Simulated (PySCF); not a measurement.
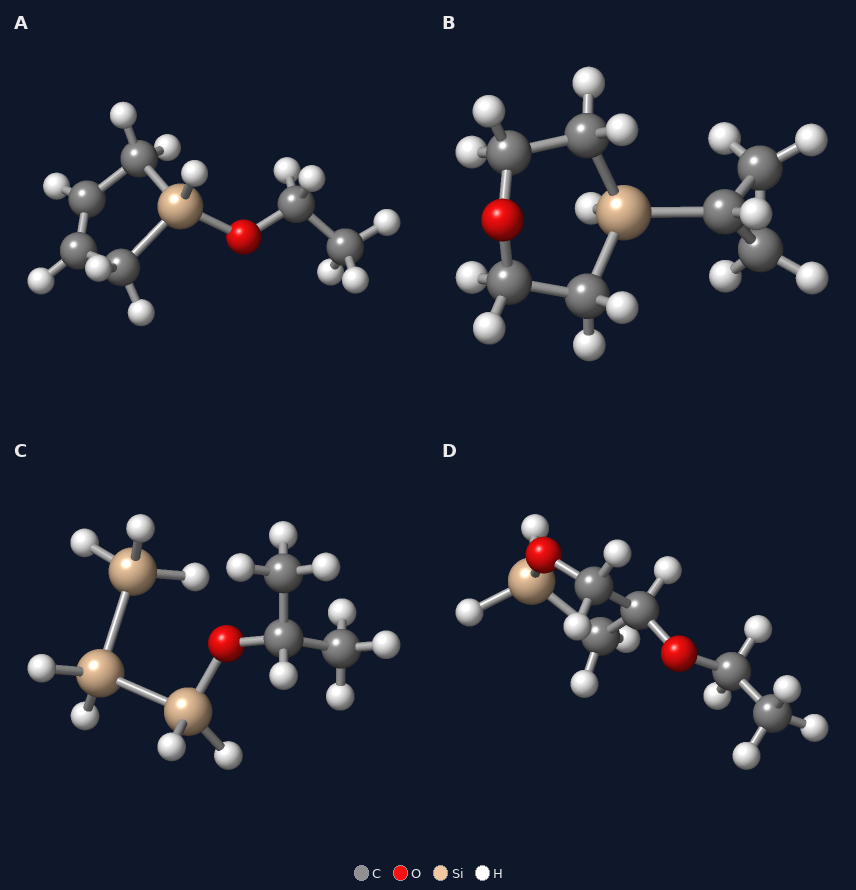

Simulated data, not a measurement (program: PySCF).

```xyz
23
charge 0, multiplicity 1
C    -3.0720   -0.5372    1.1565
C    -1.6124   -0.6070    1.6115
Si   -0.4789   -0.0003    0.2299
C     1.2428    0.4321    0.7968
C     2.3979    0.3944   -0.1763
C     2.3052   -0.6370    0.8978
C    -1.4409    1.4611   -0.4773
C    -2.9346    1.1281   -0.5240
O    -3.4584    0.7395    0.7192
H    -3.2528   -1.2831    0.3532
H    -3.7515   -0.7896    1.9861
H    -1.4786    0.0454    2.4918
H    -1.3566   -1.6313    1.9282
H    -0.3523   -1.0706   -0.8182
H     1.3009    1.2202    1.5574
H     3.1654    1.1682   -0.0882
H     2.1981    0.0841   -1.2068
H     2.0419   -1.6599    0.6098
H     3.0075   -0.5798    1.7339
H    -1.2883    2.3361    0.1781
H    -1.0783    1.7426   -1.4796
H    -3.5199    2.0075   -0.8364
H    -3.1198    0.3332   -1.2779
```

Question: Which picture belongs to the input above?

Answer: B. The file holds C7H14OSi, `C1C[SiH](C2CC2)CCO1`.

Run times: 4 timed runs behind this (inputs of 20 to 23 atoms) took 61 s to 3.8 min of wall time each, on one thread of various Arm Neoverse and Intel Xeon processors. The hosts were shared with other jobs.
